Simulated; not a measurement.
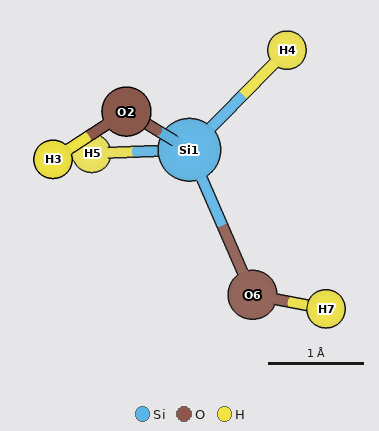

The structure as given in the input (ball-and-stick view, seen at a tilt; atoms are numbered from 1 in the order of the input). Bond lengths as drawn: H–O 0.96 Å, H–Si 1.49 Å and O–Si 1.66 to 1.67 Å.

Run report: SiH₄O₂, molecular dynamics (part 1 of 6)

System: SiH₄O₂.
Method: RKS B3LYP-D4/def2-SVP.

It belongs to a series of runs on one base structure; here: dynamics from the start. Figures and captions count atoms from 1; the log counts them from 0 in places.

## The input
```yaml
crystal:
  periodic: [false, false, false]
  atoms:
    - { symbol: Si, position_ang: [-0.109963, -0.046006, 0.076035] }
    - { symbol: O, position_ang: [0.000317, -0.011403, 1.736982] }
    - { symbol: H, position_ang: [-0.801102, 0.216802, 2.223516] }
    - { symbol: H, position_ang: [1.292949, -0.235682, -0.375087] }
    - { symbol: H, position_ang: [-0.717743, 1.199571, -0.459482] }
    - { symbol: O, position_ang: [-1.105578, -1.256161, -0.486664] }
    - { symbol: H, position_ang: [-0.816481, -2.16452, -0.3371] }
basis:
  gaussian: { orbitals: def2-SVP }
hamiltonian:
  xc: b3lyp
  dispersion: d4
md:
  timestep: 0.5
  n_steps: 500
  ensemble: nvt_nose_hoover
  temperature: 300.0
  initial_velocities: maxwell_boltzmann
  seed: 194932
  nose_hoover: { tau: 50.0, chain_length: 3 }
```

Machine: 2 threads of Arm Neoverse V2, 24 GiB of memory available, shared host.

Launched with:
```bash
dft run input.yaml --threads 2 --pin off --max-ram 3072MiB --backend cpu --events-out ev --progress --plain --runs-dir out
```

## The program's output
```
Engine: dft, aarch64-unknown-linux-gnu
Functional definition: B3LYP
  parameter a0 = 0.2
  parameter ax = 0.72
  parameter ac = 0.81
  exchange = (1 - a0 - ax)*slater_x + ax*b88_x + a0*exact_x
  correlation = (1 - ac)*vwn_rpa_c + ac*lyp_c
671 factors; integrals over basis functions are off by at most 4.3e-4 eV
mean field evaluation 1: about -12026.3388 eV, gradient 6.6e1 eV
mean field evaluation 2: about -12013.1642 eV, gradient 1.1e2 eV
mean field evaluation 4: about -12033.8101 eV, gradient 1.1e0 eV
mean field evaluation 8: about -12033.8115 eV, gradient 6.4e-3 eV
mean field -12033.81151259 eV, -442.2344162774 hartree, gradient 3.8e-5 eV, S^2 0.000000; 0 other end points of the search recorded, 0 dependent functions left out
the calculation of the forces begins
reference -12033.81171574 eV, -442.2344237430 hartree; 17, 17 occupied and 49, 49 virtual orbitals, 671 factors
md step     0: t =     0.00 fs  T =   300.0 K  F+E_penalty+E_count = -12033.96282580 eV  E_kin = 0.193890 eV  conserved = -12033.76893580 eV  (21 SCF iters)
these checks for a lower state are left out or cut short: starts, cluster_reference, orbital_swaps, neighbouring_geometries, increment
671 factors; integrals over basis functions are off by at most 4.3e-4 eV
mean field evaluation 16: about -12033.8061 eV, gradient 1.5e-2 eV
mean field -12033.80611922 eV, -442.2342180745 hartree, gradient 1.3e-5 eV, S^2 0.000000; 0 other end points of the search recorded, 0 dependent functions left out
the calculation of the forces begins
reference -12033.80632270 eV, -442.2342255524 hartree; 17, 17 occupied and 49, 49 virtual orbitals, 671 factors
md step     1: t =     0.50 fs  T =   292.0 K  F+E_penalty+E_count = -12033.95748414 eV  E_kin = 0.188688 eV  conserved = -12033.76879610 eV  (22 SCF iters, 3 dispersion substeps)
[... from here on the SCF iterations and repeated set-up lines of each step are left out, up to the last step ...]
md step     2: t =     1.00 fs  T =   270.8 K  F+E_penalty+E_count = -12033.94349109 eV  E_kin = 0.175027 eV  conserved = -12033.76846519 eV  (23 SCF iters, 3 dispersion substeps)
md step     3: t =     1.50 fs  T =   244.2 K  F+E_penalty+E_count = -12033.92592870 eV  E_kin = 0.157837 eV  conserved = -12033.76809794 eV  (23 SCF iters, 3 dispersion substeps)
md step     4: t =     2.00 fs  T =   220.6 K  F+E_penalty+E_count = -12033.91043696 eV  E_kin = 0.142583 eV  conserved = -12033.76786923 eV  (24 SCF iters, 3 dispersion substeps)
md step     5: t =     2.50 fs  T =   205.3 K  F+E_penalty+E_count = -12033.90054557 eV  E_kin = 0.132705 eV  conserved = -12033.76787195 eV  (24 SCF iters, 3 dispersion substeps)
md step     6: t =     3.00 fs  T =   198.4 K  F+E_penalty+E_count = -12033.89625125 eV  E_kin = 0.128241 eV  conserved = -12033.76806521 eV  (24 SCF iters, 3 dispersion substeps)
md step     7: t =     3.50 fs  T =   195.5 K  F+E_penalty+E_count = -12033.89461153 eV  E_kin = 0.126384 eV  conserved = -12033.76831383 eV  (23 SCF iters, 3 dispersion substeps)
md step     8: t =     4.00 fs  T =   191.0 K  F+E_penalty+E_count = -12033.89179922 eV  E_kin = 0.123448 eV  conserved = -12033.76847613 eV  (24 SCF iters, 3 dispersion substeps)
md step     9: t =     4.50 fs  T =   181.0 K  F+E_penalty+E_count = -12033.88529973 eV  E_kin = 0.116999 eV  conserved = -12033.76847252 eV  (23 SCF iters, 3 dispersion substeps)
md step    10: t =     5.00 fs  T =   165.7 K  F+E_penalty+E_count = -12033.87518073 eV  E_kin = 0.107098 eV  conserved = -12033.76830702 eV  (23 SCF iters, 3 dispersion substeps)
md step    11: t =     5.50 fs  T =   148.9 K  F+E_penalty+E_count = -12033.86404040 eV  E_kin = 0.096261 eV  conserved = -12033.76806061 eV  (23 SCF iters, 3 dispersion substeps)
md step    12: t =     6.00 fs  T =   136.5 K  F+E_penalty+E_count = -12033.85572686 eV  E_kin = 0.088206 eV  conserved = -12033.76786324 eV  (24 SCF iters, 3 dispersion substeps)
md step    13: t =     6.50 fs  T =   132.9 K  F+E_penalty+E_count = -12033.85329868 eV  E_kin = 0.085870 eV  conserved = -12033.76783833 eV  (23 SCF iters, 3 dispersion substeps)
md step    14: t =     7.00 fs  T =   138.6 K  F+E_penalty+E_count = -12033.85713325 eV  E_kin = 0.089591 eV  conserved = -12033.76802894 eV  (24 SCF iters, 3 dispersion substeps)
md step    15: t =     7.50 fs  T =   149.3 K  F+E_penalty+E_count = -12033.86428888 eV  E_kin = 0.096509 eV  conserved = -12033.76835907 eV  (24 SCF iters, 3 dispersion substeps)
md step    16: t =     8.00 fs  T =   157.4 K  F+E_penalty+E_count = -12033.86967906 eV  E_kin = 0.101697 eV  conserved = -12033.76866989 eV  (24 SCF iters, 3 dispersion substeps)
md step    17: t =     8.50 fs  T =   155.6 K  F+E_penalty+E_count = -12033.86853489 eV  E_kin = 0.100542 eV  conserved = -12033.76880024 eV  (23 SCF iters, 3 dispersion substeps)
md step    18: t =     9.00 fs  T =   141.0 K  F+E_penalty+E_count = -12033.85889048 eV  E_kin = 0.091152 eV  conserved = -12033.76866949 eV  (23 SCF iters, 3 dispersion substeps)
md step    19: t =     9.50 fs  T =   116.9 K  F+E_penalty+E_count = -12033.84282296 eV  E_kin = 0.075550 eV  conserved = -12033.76832052 eV  (23 SCF iters, 3 dispersion substeps)
md step    20: t =    10.00 fs  T =    91.3 K  F+E_penalty+E_count = -12033.82576784 eV  E_kin = 0.059008 eV  conserved = -12033.76790975 eV  (23 SCF iters, 3 dispersion substeps)
md step    21: t =    10.50 fs  T =    73.8 K  F+E_penalty+E_count = -12033.81409208 eV  E_kin = 0.047697 eV  conserved = -12033.76763394 eV  (24 SCF iters, 3 dispersion substeps)
md step    22: t =    11.00 fs  T =    70.8 K  F+E_penalty+E_count = -12033.81207820 eV  E_kin = 0.045783 eV  conserved = -12033.76761903 eV  (22 SCF iters, 3 dispersion substeps)
md step    23: t =    11.50 fs  T =    82.9 K  F+E_penalty+E_count = -12033.81999488 eV  E_kin = 0.053569 eV  conserved = -12033.76784801 eV  (23 SCF iters, 3 dispersion substeps)
md step    24: t =    12.00 fs  T =   104.7 K  F+E_penalty+E_count = -12033.83432699 eV  E_kin = 0.067692 eV  conserved = -12033.76818602 eV  (24 SCF iters, 3 dispersion substeps)
md step    25: t =    12.50 fs  T =   128.5 K  F+E_penalty+E_count = -12033.84981512 eV  E_kin = 0.083065 eV  conserved = -12033.76847145 eV  (24 SCF iters, 3 dispersion substeps)
md step    26: t =    13.00 fs  T =   147.5 K  F+E_penalty+E_count = -12033.86196347 eV  E_kin = 0.095302 eV  conserved = -12033.76859434 eV  (24 SCF iters, 3 dispersion substeps)
md step    27: t =    13.50 fs  T =   158.5 K  F+E_penalty+E_count = -12033.86878776 eV  E_kin = 0.102438 eV  conserved = -12033.76852862 eV  (24 SCF iters, 3 dispersion substeps)
md step    28: t =    14.00 fs  T =   163.0 K  F+E_penalty+E_count = -12033.87124222 eV  E_kin = 0.105358 eV  conserved = -12033.76833274 eV  (24 SCF iters, 3 dispersion substeps)
md step    29: t =    14.50 fs  T =   165.4 K  F+E_penalty+E_count = -12033.87229788 eV  E_kin = 0.106904 eV  conserved = -12033.76812764 eV  (23 SCF iters, 3 dispersion substeps)
md step    30: t =    15.00 fs  T =   170.3 K  F+E_penalty+E_count = -12033.87505057 eV  E_kin = 0.110043 eV  conserved = -12033.76804310 eV  (24 SCF iters, 3 dispersion substeps)
md step    31: t =    15.50 fs  T =   179.4 K  F+E_penalty+E_count = -12033.88072517 eV  E_kin = 0.115943 eV  conserved = -12033.76814281 eV  (24 SCF iters, 3 dispersion substeps)
md step    32: t =    16.00 fs  T =   190.4 K  F+E_penalty+E_count = -12033.88771690 eV  E_kin = 0.123054 eV  conserved = -12033.76837860 eV  (23 SCF iters, 3 dispersion substeps)
md step    33: t =    16.50 fs  T =   197.8 K  F+E_penalty+E_count = -12033.89234356 eV  E_kin = 0.127828 eV  conserved = -12033.76861380 eV  (24 SCF iters, 3 dispersion substeps)
md step    34: t =    17.00 fs  T =   196.1 K  F+E_penalty+E_count = -12033.89093345 eV  E_kin = 0.126724 eV  conserved = -12033.76870514 eV  (23 SCF iters, 3 dispersion substeps)
md step    35: t =    17.50 fs  T =   183.1 K  F+E_penalty+E_count = -12033.88205004 eV  E_kin = 0.118361 eV  conserved = -12033.76857768 eV  (23 SCF iters, 3 dispersion substeps)
md step    36: t =    18.00 fs  T =   161.9 K  F+E_penalty+E_count = -12033.86765179 eV  E_kin = 0.104640 eV  conserved = -12033.76826812 eV  (23 SCF iters, 3 dispersion substeps)
md step    37: t =    18.50 fs  T =   139.6 K  F+E_penalty+E_count = -12033.85251955 eV  E_kin = 0.090192 eV  conserved = -12033.76791510 eV  (23 SCF iters, 3 dispersion substeps)
md step    38: t =    19.00 fs  T =   124.2 K  F+E_penalty+E_count = -12033.84210174 eV  E_kin = 0.080294 eV  conserved = -12033.76769496 eV  (23 SCF iters, 3 dispersion substeps)
md step    39: t =    19.50 fs  T =   121.1 K  F+E_penalty+E_count = -12033.83980404 eV  E_kin = 0.078260 eV  conserved = -12033.76771988 eV  (22 SCF iters, 3 dispersion substeps)
md step    40: t =    20.00 fs  T =   129.6 K  F+E_penalty+E_count = -12033.84526370 eV  E_kin = 0.083777 eV  conserved = -12033.76796873 eV  (23 SCF iters, 3 dispersion substeps)
md step    41: t =    20.50 fs  T =   144.1 K  F+E_penalty+E_count = -12033.85463879 eV  E_kin = 0.093158 eV  conserved = -12033.76830868 eV  (24 SCF iters, 3 dispersion substeps)
md step    42: t =    21.00 fs  T =   156.7 K  F+E_penalty+E_count = -12033.86261648 eV  E_kin = 0.101253 eV  conserved = -12033.76858258 eV  (24 SCF iters, 3 dispersion substeps)
md step    43: t =    21.50 fs  T =   160.6 K  F+E_penalty+E_count = -12033.86485773 eV  E_kin = 0.103816 eV  conserved = -12033.76868513 eV  (23 SCF iters, 3 dispersion substeps)
md step    44: t =    22.00 fs  T =   153.4 K  F+E_penalty+E_count = -12033.85968346 eV  E_kin = 0.099164 eV  conserved = -12033.76859344 eV  (23 SCF iters, 3 dispersion substeps)
md step    45: t =    22.50 fs  T =   137.1 K  F+E_penalty+E_count = -12033.84847696 eV  E_kin = 0.088597 eV  conserved = -12033.76836226 eV  (24 SCF iters, 3 dispersion substeps)
md step    46: t =    23.00 fs  T =   116.9 K  F+E_penalty+E_count = -12033.83482305 eV  E_kin = 0.075567 eV  conserved = -12033.76810635 eV  (24 SCF iters, 3 dispersion substeps)
md step    47: t =    23.50 fs  T =    98.9 K  F+E_penalty+E_count = -12033.82271502 eV  E_kin = 0.063935 eV  conserved = -12033.76795276 eV  (24 SCF iters, 3 dispersion substeps)
md step    48: t =    24.00 fs  T =    86.7 K  F+E_penalty+E_count = -12033.81457565 eV  E_kin = 0.056060 eV  conserved = -12033.76797475 eV  (24 SCF iters, 3 dispersion substeps)
md step    49: t =    24.50 fs  T =    80.0 K  F+E_penalty+E_count = -12033.81012585 eV  E_kin = 0.051708 eV  conserved = -12033.76814275 eV  (24 SCF iters, 3 dispersion substeps)
md step    50: t =    25.00 fs  T =    75.0 K  F+E_penalty+E_count = -12033.80682979 eV  E_kin = 0.048472 eV  conserved = -12033.76833854 eV  (24 SCF iters, 3 dispersion substeps)
md step    51: t =    25.50 fs  T =    67.3 K  F+E_penalty+E_count = -12033.80169813 eV  E_kin = 0.043495 eV  conserved = -12033.76842619 eV  (22 SCF iters, 3 dispersion substeps)
md step    52: t =    26.00 fs  T =    54.9 K  F+E_penalty+E_count = -12033.79338759 eV  E_kin = 0.035497 eV  conserved = -12033.76832784 eV  (22 SCF iters, 3 dispersion substeps)
md step    53: t =    26.50 fs  T =    40.2 K  F+E_penalty+E_count = -12033.78342027 eV  E_kin = 0.025964 eV  conserved = -12033.76806655 eV  (23 SCF iters, 3 dispersion substeps)
md step    54: t =    27.00 fs  T =    29.1 K  F+E_penalty+E_count = -12033.77583028 eV  E_kin = 0.018807 eV  conserved = -12033.76776453 eV  (24 SCF iters, 3 dispersion substeps)
md step    55: t =    27.50 fs  T =    28.7 K  F+E_penalty+E_count = -12033.77526914 eV  E_kin = 0.018533 eV  conserved = -12033.76758945 eV  (24 SCF iters, 3 dispersion substeps)
md step    56: t =    28.00 fs  T =    43.0 K  F+E_penalty+E_count = -12033.78442501 eV  E_kin = 0.027765 eV  conserved = -12033.76765868 eV  (22 SCF iters, 3 dispersion substeps)
md step    57: t =    28.50 fs  T =    70.4 K  F+E_penalty+E_count = -12033.80221668 eV  E_kin = 0.045491 eV  conserved = -12033.76795997 eV  (24 SCF iters, 3 dispersion substeps)
md step    58: t =    29.00 fs  T =   104.0 K  F+E_penalty+E_count = -12033.82394701 eV  E_kin = 0.067197 eV  conserved = -12033.76835698 eV  (23 SCF iters, 3 dispersion substeps)
md step    59: t =    29.50 fs  T =   134.3 K  F+E_penalty+E_count = -12033.84335457 eV  E_kin = 0.086808 eV  conserved = -12033.76867472 eV  (23 SCF iters, 3 dispersion substeps)
md step    60: t =    30.00 fs  T =   153.6 K  F+E_penalty+E_count = -12033.85532066 eV  E_kin = 0.099303 eV  conserved = -12033.76878880 eV  (23 SCF iters, 3 dispersion substeps)
md step    61: t =    30.50 fs  T =   158.9 K  F+E_penalty+E_count = -12033.85786398 eV  E_kin = 0.102679 eV  conserved = -12033.76866555 eV  (23 SCF iters, 3 dispersion substeps)
md step    62: t =    31.00 fs  T =   152.5 K  F+E_penalty+E_count = -12033.85273604 eV  E_kin = 0.098575 eV  conserved = -12033.76836102 eV  (24 SCF iters, 3 dispersion substeps)
md step    63: t =    31.50 fs  T =   141.5 K  F+E_penalty+E_count = -12033.84457314 eV  E_kin = 0.091464 eV  conserved = -12033.76800040 eV  (24 SCF iters, 3 dispersion substeps)
md step    64: t =    32.00 fs  T =   134.2 K  F+E_penalty+E_count = -12033.83891510 eV  E_kin = 0.086726 eV  conserved = -12033.76774080 eV  (24 SCF iters, 3 dispersion substeps)
md step    65: t =    32.50 fs  T =   136.6 K  F+E_penalty+E_count = -12033.83975779 eV  E_kin = 0.088270 eV  conserved = -12033.76769871 eV  (24 SCF iters, 3 dispersion substeps)
md step    66: t =    33.00 fs  T =   149.8 K  F+E_penalty+E_count = -12033.84774774 eV  E_kin = 0.096786 eV  conserved = -12033.76788300 eV  (23 SCF iters, 3 dispersion substeps)
md step    67: t =    33.50 fs  T =   169.5 K  F+E_penalty+E_count = -12033.86003713 eV  E_kin = 0.109580 eV  conserved = -12033.76818364 eV  (22 SCF iters, 3 dispersion substeps)
md step    68: t =    34.00 fs  T =   189.0 K  F+E_penalty+E_count = -12033.87195306 eV  E_kin = 0.122161 eV  conserved = -12033.76843479 eV  (23 SCF iters, 3 dispersion substeps)
md step    69: t =    34.50 fs  T =   202.2 K  F+E_penalty+E_count = -12033.87955205 eV  E_kin = 0.130705 eV  conserved = -12033.76850312 eV  (23 SCF iters, 3 dispersion substeps)
md step    70: t =    35.00 fs  T =   207.5 K  F+E_penalty+E_count = -12033.88170081 eV  E_kin = 0.134076 eV  conserved = -12033.76835315 eV  (22 SCF iters, 3 dispersion substeps)
md step    71: t =    35.50 fs  T =   207.9 K  F+E_penalty+E_count = -12033.88064051 eV  E_kin = 0.134398 eV  conserved = -12033.76806938 eV  (24 SCF iters, 3 dispersion substeps)
md step    72: t =    36.00 fs  T =   210.1 K  F+E_penalty+E_count = -12033.88068349 eV  E_kin = 0.135804 eV  conserved = -12033.76782325 eV  (23 SCF iters, 3 dispersion substeps)
md step    73: t =    36.50 fs  T =   219.6 K  F+E_penalty+E_count = -12033.88558039 eV  E_kin = 0.141903 eV  conserved = -12033.76777997 eV  (24 SCF iters, 3 dispersion substeps)
md step    74: t =    37.00 fs  T =   237.3 K  F+E_penalty+E_count = -12033.89598974 eV  E_kin = 0.153343 eV  conserved = -12033.76799215 eV  (22 SCF iters, 3 dispersion substeps)
md step    75: t =    37.50 fs  T =   258.4 K  F+E_penalty+E_count = -12033.90865466 eV  E_kin = 0.166997 eV  conserved = -12033.76836100 eV  (23 SCF iters, 3 dispersion substeps)
md step    76: t =    38.00 fs  T =   274.4 K  F+E_penalty+E_count = -12033.91785929 eV  E_kin = 0.177325 eV  conserved = -12033.76870485 eV  (23 SCF iters, 3 dispersion substeps)
md step    77: t =    38.50 fs  T =   277.0 K  F+E_penalty+E_count = -12033.91821597 eV  E_kin = 0.179052 eV  conserved = -12033.76886017 eV  (24 SCF iters, 3 dispersion substeps)
md step    78: t =    39.00 fs  T =   262.5 K  F+E_penalty+E_count = -12033.90723132 eV  E_kin = 0.169675 eV  conserved = -12033.76875007 eV  (23 SCF iters, 3 dispersion substeps)
md step    79: t =    39.50 fs  T =   233.2 K  F+E_penalty+E_count = -12033.88656366 eV  E_kin = 0.150739 eV  conserved = -12033.76840151 eV  (24 SCF iters, 3 dispersion substeps)
md step    80: t =    40.00 fs  T =   197.2 K  F+E_penalty+E_count = -12033.86162510 eV  E_kin = 0.127473 eV  conserved = -12033.76793721 eV  (24 SCF iters, 3 dispersion substeps)
md step    81: t =    40.50 fs  T =   165.4 K  F+E_penalty+E_count = -12033.83964369 eV  E_kin = 0.106913 eV  conserved = -12033.76754287 eV  (24 SCF iters, 3 dispersion substeps)
md step    82: t =    41.00 fs  T =   147.1 K  F+E_penalty+E_count = -12033.82676148 eV  E_kin = 0.095079 eV  conserved = -12033.76739025 eV  (23 SCF iters, 3 dispersion substeps)
md step    83: t =    41.50 fs  T =   146.1 K  F+E_penalty+E_count = -12033.82538052 eV  E_kin = 0.094396 eV  conserved = -12033.76754186 eV  (23 SCF iters, 3 dispersion substeps)
md step    84: t =    42.00 fs  T =   159.0 K  F+E_penalty+E_count = -12033.83318796 eV  E_kin = 0.102732 eV  conserved = -12033.76790883 eV  (24 SCF iters, 3 dispersion substeps)
md step    85: t =    42.50 fs  T =   177.4 K  F+E_penalty+E_count = -12033.84449216 eV  E_kin = 0.114642 eV  conserved = -12033.76830043 eV  (23 SCF iters, 3 dispersion substeps)
md step    86: t =    43.00 fs  T =   192.1 K  F+E_penalty+E_count = -12033.85314233 eV  E_kin = 0.124172 eV  conserved = -12033.76852663 eV  (22 SCF iters, 3 dispersion substeps)
md step    87: t =    43.50 fs  T =   197.6 K  F+E_penalty+E_count = -12033.85547907 eV  E_kin = 0.127722 eV  conserved = -12033.76848888 eV  (23 SCF iters, 3 dispersion substeps)
md step    88: t =    44.00 fs  T =   194.3 K  F+E_penalty+E_count = -12033.85188465 eV  E_kin = 0.125580 eV  conserved = -12033.76822714 eV  (24 SCF iters, 3 dispersion substeps)
md step    89: t =    44.50 fs  T =   187.8 K  F+E_penalty+E_count = -12033.84618554 eV  E_kin = 0.121371 eV  conserved = -12033.76790596 eV  (24 SCF iters, 3 dispersion substeps)
md step    90: t =    45.00 fs  T =   185.1 K  F+E_penalty+E_count = -12033.84314386 eV  E_kin = 0.119659 eV  conserved = -12033.76772567 eV  (24 SCF iters, 3 dispersion substeps)
md step    91: t =    45.50 fs  T =   190.4 K  F+E_penalty+E_count = -12033.84541557 eV  E_kin = 0.123028 eV  conserved = -12033.76779347 eV  (24 SCF iters, 3 dispersion substeps)
```

Cost: the B3LYP-D4/def2-SVP dynamics run behind this (7 atoms in its input) took 5.9 min (wall time) on 2 threads of Arm Neoverse V2. The machine was shared, and the program was a development build.
